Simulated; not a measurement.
# Relaxation around Hf on the Al site in AlN

Hf on the Al site in AlN, a crystal with space group F4̄3m: charge state −1, in a supercell of 54 atoms. The atoms were relaxed with r²SCAN.

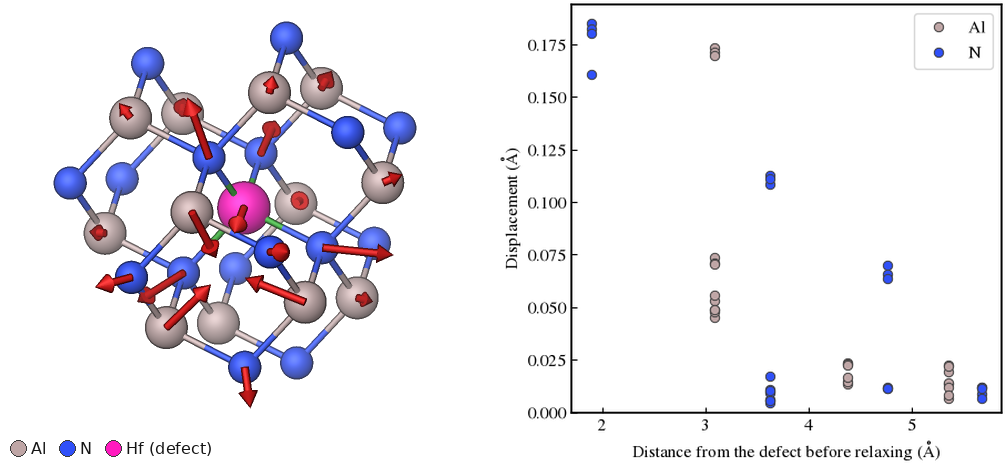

Left: the surroundings of the defect before relaxing, with arrows 8 times as long as the displacements. Right: how far each other atom moves.

The nearest neighbours of the Hf atom are four N. Their distance from it grows from 1.89 to 2.06 Å on average. They don't all do so alike: afterwards they lie between 2.02 and 2.17 Å away. Hf itself leaves the site's centre by 0.12 Å. The largest displacement of another atom is 0.18 Å; beyond 4.6 Å, half the shortest distance between a defect and its periodic image, no atom moves by more than 0.08 Å.

The run (relaxation of atoms, r2SCAN, HfAl26N27, 54 atoms, charge -1, k-mesh 1×1×1, cutoff 500 eV) took 2.6 min on 4 threads of Arm Neoverse V1, shared host.
